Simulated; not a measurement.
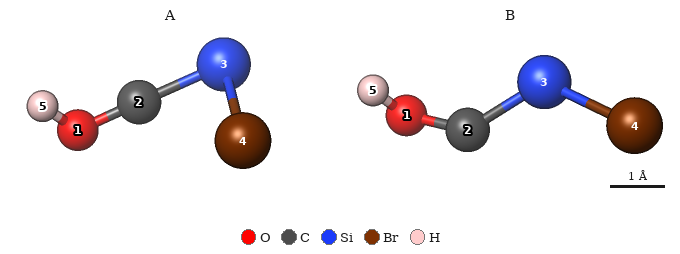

Two geometries of CHBrOSi, drawn at one scale. One is the start of a relaxation, the other its converged end. Style: ball-and-stick. Shown from a free direction.

All numbers below come from an electronic-structure code, RKS PBE0-D4/def2-SVP. Set-up: no spin polarisation; force threshold 0.015 eV/Å; at most 40 steps.

> Which geometry has the lower energy?

Structure A is the relaxed one. The run was meant to prepare an end point of a later path (torsion) calculation, from a guessed geometry; whether the relaxed structure still is that end point isn't judged here. Over 15 accepted moves (19 points after the start) the energy falls by 40.6 kJ/mol. Largest force component: 1.5 eV/Å at the start, 0.0045 eV/Å at the end. The line search rejected the trial steps at points 3, 8, 15, 17 of the run, counted from 0. Br4 moves most after the best rigid fit: 1.01 Å. By element the largest moves are Br 1.01 Å, Si 0.73 Å, C 0.59 Å, O 0.48 Å, H 0.47 Å. Among the contacts that change: C2–Br4 3.497 → 2.738 Å, Si3–Br4 2.241 → 2.345 Å, O1–C2 1.318 → 1.266 Å, C2–Si3 1.727 → 1.738 Å. Among the angles between lasting bonds that change: C2–Si3–Br4 123.1° → 82.8°, O1–C2–Si3 134.8° → 174.1°. The run took roughly 60 core-seconds on a shared host.
